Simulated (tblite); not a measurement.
## Geometry relaxation, with input and output: C3H6ClNSi

The run: geometry relaxation of C3H6ClNSi, SMILES N#C[SiH2]CCCl. Method and program: GFN2-xTB geometry optimisation, gas phase (tblite 0.8.0).

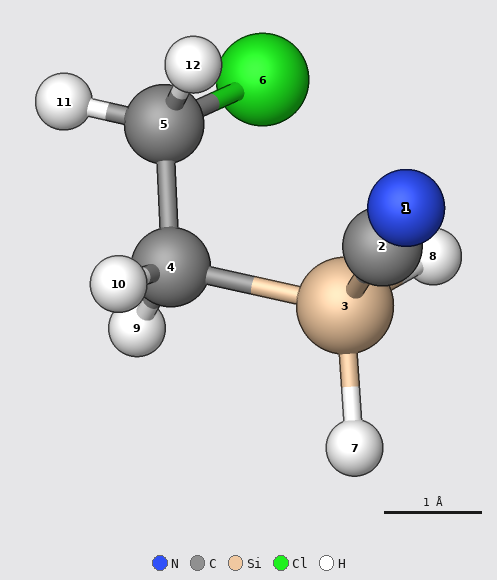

*The input geometry (ball-and-stick view, seen at a tilt; atoms are numbered from 1 in the order of the input).*

The input
```
{"job": {"kind": "relax", "xc": "GFN2-xTB", "basis": "xTB"}, "charge": 0, "multiplicity": 1}
N     -2.723800     1.702600     0.543200
C     -2.067700     0.765000     0.411100
Si    -1.015900    -0.721400     0.211600
C      0.489900    -0.255300    -0.819200
C      1.427700     0.512800     0.086100
Cl     1.954100    -0.424400     1.510200
H     -1.756200    -1.717100    -0.579100
H     -0.655800    -1.331400     1.478600
H      0.963100    -1.177900    -1.226200
H      0.108500     0.431500    -1.588200
H      2.315400     0.764000    -0.496300
H      0.961900     1.451000     0.442200
```

The first line tells a small driver script what to run in tblite; the rest is the geometry in Å.

Launch command:
```bash
OMP_NUM_THREADS=1 python <driver script> task.json out
```

What the program printed
```
step      E/eV     max force
  0    -506.61470    1.606
  1    -506.63976    3.693
  2    -506.72813    0.759
  3    -506.75695    0.593
  4    -506.78954    0.424
  5    -506.79539    0.187
  6    -506.80173    0.215
  7    -506.80756    0.268
  8    -506.81359    0.205
  9    -506.81726    0.153
 10    -506.81970    0.107
 11    -506.82137    0.110
 12    -506.82262    0.107
 13    -506.82360    0.074
 14    -506.82447    0.108
 15    -506.82543    0.141
 16    -506.82636    0.112
 17    -506.82699    0.074
 18    -506.82739    0.056
 19    -506.82776    0.057
 20    -506.82821    0.076
 21    -506.82873    0.074
 22    -506.82920    0.057
 23    -506.82958    0.058
 24    -506.82994    0.060
 25    -506.83035    0.075
 26    -506.83071    0.054
 27    -506.83093    0.035
 28    -506.83107    0.033
 29    -506.83122    0.044
 30    -506.83140    0.049
 31    -506.83156    0.032
 32    -506.83168    0.034
 33    -506.83180    0.034
 34    -506.83196    0.053
 35    -506.83217    0.062
 36    -506.83239    0.046
 37    -506.83256    0.037
 38    -506.83270    0.032
 39    -506.83285    0.037
 40    -506.83304    0.043
 41    -506.83326    0.035
 42    -506.83343    0.029
 43    -506.83354    0.029
 44    -506.83363    0.025
 45    -506.83375    0.031
 46    -506.83392    0.044
 47    -506.83410    0.040
 48    -506.83422    0.024
 49    -506.83429    0.021
 50    -506.83436    0.027
 51    -506.83450    0.048
 52    -506.83473    0.062
 53    -506.83505    0.054
 54    -506.83535    0.047
 55    -506.83560    0.050
 56    -506.83592    0.060
 57    -506.83642    0.093
 58    -506.83709    0.098
 59    -506.83761    0.058
 60    -506.83783    0.034
 61    -506.83791    0.034
 62    -506.83800    0.037
 63    -506.83817    0.047
 64    -506.83851    0.054
 65    -506.83893    0.058
 66    -506.83912    0.065
 67    -506.83929    0.060
 68    -506.83949    0.035
 69    -506.83971    0.034
 70    -506.83990    0.064
 71    -506.84010    0.056
 72    -506.84033    0.051
 73    -506.84056    0.038
 74    -506.84072    0.025
 75    -506.84080    0.052
 76    -506.84088    0.038
 77    -506.84108    0.039
 78    -506.84145    0.059
 79    -506.84190    0.106
 80    -506.84228    0.083
 81    -506.84250    0.050
 82    -506.84263    0.028
 83    -506.84281    0.035
 84    -506.84314    0.053
 85    -506.84345    0.050
 86    -506.84389    0.082
 87    -506.84424    0.068
 88    -506.84495    0.061
 89    -506.84536    0.119
 90    -506.84569    0.051
 91    -506.84588    0.100
 92    -506.84598    0.019
 93    -506.84604    0.015
 94    -506.84608    0.011
 95    -506.84609    0.007
```

Trajectory as extended XYZ (Å, eV, eV/Å), 9 of the 96 frames kept, from step=0 to step=95
```
12
Properties=species:S:1:pos:R:3:forces:R:3 step=0 energy=-506.61470
N    -2.7238    1.7026    0.5432    0.4340  -0.6080  -0.1040
C    -2.0677    0.7650    0.4111   -0.8400   1.2670   0.2590
Si   -1.0159   -0.7214    0.2116   -0.1930  -1.5890  -0.1320
C     0.4899   -0.2553   -0.8192   -0.3310  -0.2020   0.3960
C     1.4277    0.5128    0.0861    0.3410   0.5390  -0.5580
Cl    1.9541   -0.4244    1.5102    0.0370   0.1310  -0.1820
H    -1.7562   -1.7171   -0.5791   -0.1690   0.1330   0.0140
H    -0.6558   -1.3314    1.4786   -0.1280   0.1090   0.2140
H     0.9631   -1.1779   -1.2262   -0.2360   0.9440   0.0370
H     0.1085    0.4315   -1.5882    0.6150  -0.3830  -0.1810
H     2.3154    0.7640   -0.4963    0.2810   0.1210   0.2730
H     0.9619    1.4510    0.4422    0.1900  -0.4630  -0.0350
12
Properties=species:S:1:pos:R:3:forces:R:3 step=12 energy=-506.82262
N    -2.6931    1.6949    0.5438    0.0120  -0.0530   0.0270
C    -2.0900    0.7266    0.4334    0.0030   0.0800  -0.0440
Si   -1.0613   -0.8187    0.1991   -0.0830   0.0340   0.0350
C     0.4722   -0.2415   -0.7810    0.0230  -0.0270   0.0200
C     1.4569    0.5480    0.0583    0.0870   0.0520   0.0350
Cl    2.0102   -0.3990    1.4693    0.0150   0.0080  -0.0140
H    -1.8654   -1.7367   -0.6073    0.0000  -0.0100  -0.0310
H    -0.7480   -1.3206    1.5303   -0.0280  -0.0490   0.0140
H     0.9748   -1.1103   -1.2083    0.0400  -0.0030   0.0180
H     0.1739    0.3920   -1.6193   -0.0170  -0.0060  -0.0040
H     2.3614    0.8027   -0.4960   -0.0220   0.0040  -0.0640
H     1.0098    1.4619    0.4516   -0.0310  -0.0300   0.0060
12
Properties=species:S:1:pos:R:3:forces:R:3 step=24 energy=-506.82994
N    -2.6975    1.7001    0.5645   -0.0050   0.0390   0.0000
C    -2.0822    0.7442    0.4250   -0.0080  -0.0260   0.0200
Si   -1.0775   -0.8169    0.1995    0.0550  -0.0130  -0.0210
C     0.4788   -0.2562   -0.7609    0.0130   0.0190   0.0050
C     1.4640    0.5583    0.0578   -0.0130   0.0020  -0.0250
Cl    2.0726   -0.3794    1.4486   -0.0110  -0.0200   0.0240
H    -1.8682   -1.7199   -0.6387   -0.0130   0.0140  -0.0190
H    -0.8127   -1.3573    1.5282    0.0140   0.0060   0.0000
H     0.9964   -1.1250   -1.1713   -0.0200  -0.0160   0.0310
H     0.1774    0.3585   -1.6140    0.0090  -0.0150   0.0090
H     2.3424    0.8314   -0.5273    0.0210   0.0160  -0.0400
H     1.0077    1.4615    0.4627   -0.0430  -0.0060   0.0160
12
Properties=species:S:1:pos:R:3:forces:R:3 step=36 energy=-506.83239
N    -2.6830    1.7102    0.5782    0.0050   0.0010   0.0050
C    -2.0790    0.7468    0.4388    0.0040   0.0230   0.0130
Si   -1.0803   -0.8159    0.1970    0.0350   0.0170  -0.0250
C     0.4835   -0.2694   -0.7554    0.0180   0.0120  -0.0100
C     1.4555    0.5661    0.0565    0.0000  -0.0050  -0.0040
Cl    2.0892   -0.3728    1.4381   -0.0080   0.0310  -0.0050
H    -1.8779   -1.6849   -0.6685   -0.0270  -0.0290  -0.0020
H    -0.8090   -1.3700    1.5180   -0.0050  -0.0110   0.0030
H     1.0056   -1.1509   -1.1324   -0.0030   0.0100   0.0070
H     0.1958    0.3218   -1.6287   -0.0100  -0.0120  -0.0030
H     2.3221    0.8624   -0.5378   -0.0050  -0.0050   0.0210
H     0.9787    1.4559    0.4702   -0.0030  -0.0300   0.0000
12
Properties=species:S:1:pos:R:3:forces:R:3 step=48 energy=-506.83422
N    -2.6489    1.7250    0.6129    0.0200  -0.0050   0.0040
C    -2.0530    0.7598    0.4526    0.0080  -0.0020  -0.0010
Si   -1.0806   -0.8161    0.1796   -0.0070  -0.0140   0.0050
C     0.4940   -0.2872   -0.7639    0.0000   0.0090  -0.0020
C     1.4388    0.5726    0.0549    0.0050   0.0040   0.0120
Cl    2.0831   -0.3464    1.4451   -0.0090   0.0180  -0.0100
H    -1.9120   -1.6716   -0.6702    0.0130   0.0070  -0.0110
H    -0.8061   -1.3903    1.4923   -0.0060  -0.0020   0.0040
H     1.0288   -1.1724   -1.1125    0.0030   0.0060   0.0110
H     0.2204    0.2830   -1.6549   -0.0170   0.0040  -0.0090
H     2.3033    0.8957   -0.5278   -0.0040  -0.0240   0.0020
H     0.9333    1.4472    0.4659   -0.0050   0.0000  -0.0050
12
Properties=species:S:1:pos:R:3:forces:R:3 step=59 energy=-506.83761
N    -2.4928    1.7632    0.6952    0.0010  -0.0100  -0.0040
C    -1.9726    0.7630    0.4912   -0.0150   0.0050  -0.0020
Si   -1.0820   -0.8490    0.1594   -0.0290  -0.0190   0.0140
C     0.4970   -0.3173   -0.7708    0.0220   0.0140   0.0020
C     1.3915    0.5950    0.0455    0.0390   0.0050   0.0430
Cl    2.0108   -0.2573    1.4908   -0.0190   0.0290  -0.0430
H    -1.9289   -1.6539   -0.7248    0.0040   0.0240   0.0230
H    -0.8301   -1.4585    1.4614    0.0010  -0.0260  -0.0230
H     1.0673   -1.1936   -1.0812    0.0000  -0.0140   0.0080
H     0.2261    0.2193   -1.6830   -0.0120   0.0050  -0.0170
H     2.2665    0.9206   -0.5195    0.0040  -0.0170   0.0100
H     0.8484    1.4678    0.4098    0.0050   0.0050  -0.0120
12
Properties=species:S:1:pos:R:3:forces:R:3 step=71 energy=-506.84010
N    -2.4256    1.7761    0.7296    0.0080  -0.0550   0.0020
C    -1.9386    0.7593    0.5238   -0.0160   0.0360   0.0190
Si   -1.0827   -0.8638    0.1576    0.0020   0.0110  -0.0030
C     0.4980   -0.3237   -0.7690    0.0090  -0.0220   0.0020
C     1.3777    0.6128    0.0379   -0.0130   0.0130  -0.0240
Cl    1.9506   -0.1921    1.5253   -0.0110   0.0190  -0.0110
H    -1.9536   -1.6225   -0.7414   -0.0100   0.0070  -0.0160
H    -0.8298   -1.5465    1.4215   -0.0020   0.0150   0.0070
H     1.0800   -1.2019   -1.0511    0.0050  -0.0120  -0.0150
H     0.2263    0.1863   -1.6973    0.0200   0.0030   0.0270
H     2.2687    0.9135   -0.5154    0.0100  -0.0190   0.0010
H     0.8302    1.5018    0.3525   -0.0010   0.0040   0.0110
12
Properties=species:S:1:pos:R:3:forces:R:3 step=83 energy=-506.84281
N    -2.3716    1.7603    0.8248   -0.0140   0.0200   0.0230
C    -1.8944    0.7473    0.5840    0.0080  -0.0180   0.0040
Si   -1.0786   -0.8776    0.1456    0.0060   0.0320  -0.0140
C     0.5124   -0.3490   -0.7716   -0.0010   0.0130  -0.0060
C     1.3633    0.6280    0.0181   -0.0130   0.0010  -0.0270
Cl    1.8492   -0.0723    1.5860   -0.0160  -0.0140  -0.0040
H    -1.9896   -1.5480   -0.7843    0.0090  -0.0270  -0.0060
H    -0.8374   -1.6224    1.3756   -0.0040   0.0000   0.0040
H     1.1085   -1.2265   -1.0278   -0.0100   0.0120   0.0190
H     0.2468    0.1395   -1.7130    0.0150  -0.0250   0.0000
H     2.2855    0.8811   -0.5072   -0.0030   0.0040   0.0050
H     0.8071    1.5389    0.2438    0.0210   0.0020   0.0030
12
Properties=species:S:1:pos:R:3:forces:R:3 step=95 energy=-506.84609
N    -2.3022    1.7336    1.0059    0.0040  -0.0050   0.0000
C    -1.8456    0.7364    0.6754   -0.0050   0.0050   0.0000
Si   -1.0777   -0.8743    0.1177   -0.0030   0.0000  -0.0020
C     0.5310   -0.3733   -0.7842   -0.0010   0.0000   0.0020
C     1.3413    0.6545   -0.0190    0.0020   0.0030   0.0030
Cl    1.6731    0.0727    1.6360    0.0010   0.0050  -0.0030
H    -2.0093   -1.4743   -0.8409    0.0000  -0.0010   0.0000
H    -0.8576   -1.6994    1.3006    0.0030   0.0000   0.0000
H     1.1430   -1.2602   -0.9552   -0.0010  -0.0010   0.0010
H     0.3017    0.0456   -1.7664    0.0010   0.0020  -0.0010
H     2.3095    0.8463   -0.4840   -0.0040  -0.0030   0.0020
H     0.7941    1.5918    0.0881    0.0030  -0.0040   0.0000
```

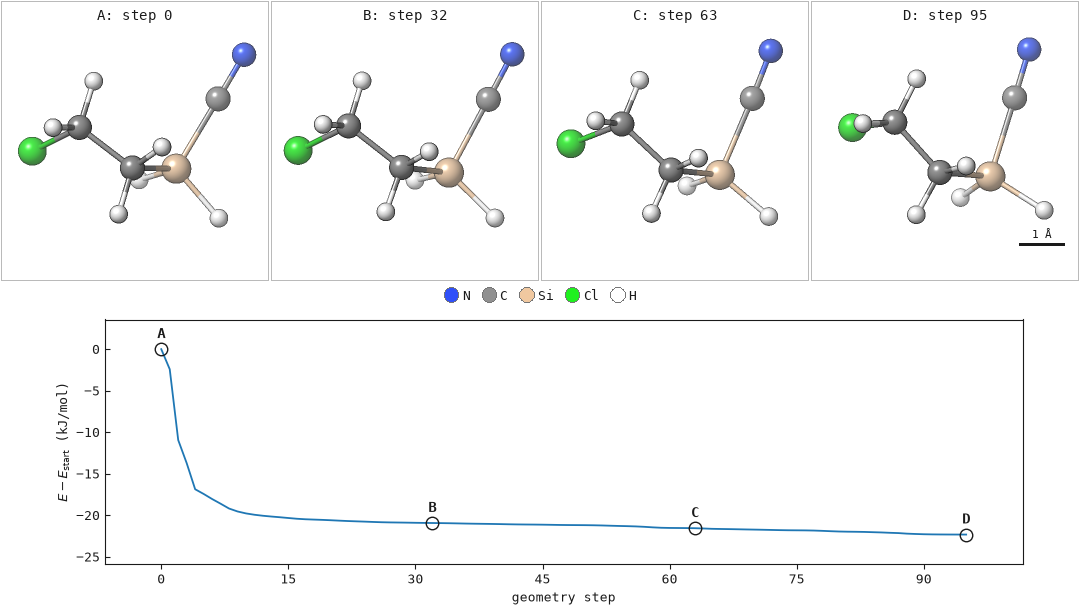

*Frames of the relaxation (ball-and-stick view, seen at a tilt) above the curves, on which the letters mark them (steps are counted from 0).*

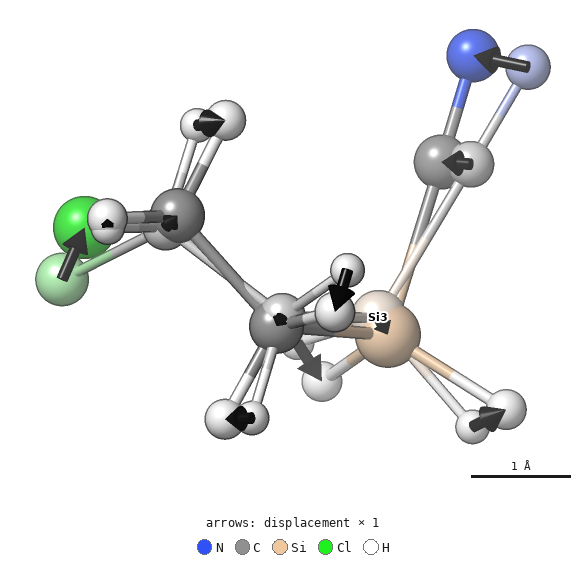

*Start (faint) and end (solid) with the displacements as black arrows, at true length (ball-and-stick view, seen at a tilt). The two geometries are laid on each other by the best rigid fit.*

The atom that moves furthest after the best rigid fit is N1 (0.62 Å). Largest moves by element: N 0.62 Å, Cl 0.58 Å, H 0.47 Å, C 0.34 Å, Si 0.20 Å. Distances before and after: C2–Si3 1.832 → 1.870 Å, Si3–C4 1.883 → 1.911 Å, C4–H9 1.114 → 1.091 Å, Si3–H8 1.452 → 1.459 Å. Among the angles that change: H9–C4–H10 114.2° → 106.8°, Si3–C4–C5 107.1° → 112.9°, Si3–C4–H10 105.1° → 110.4°. After 95 geometry steps the energy has fallen by 22.3 kJ/mol. Largest force component: 1.6 eV/Å at the start, 0.005 eV/Å at the end. (Atoms are counted from 1 in the order of the input.)

Key numbers

```csv
quantity,value
outcome,converged
total energy,−506.8461 eV
hardware,"1 CPU thread, shared host"
peak memory,0.18 GiB
```

Run time: the GFN2-xTB geometry optimisation behind this (12 atoms in its input) took 0.41 s of wall time on one thread of AMD EPYC 9R45. The machine was shared with other jobs.
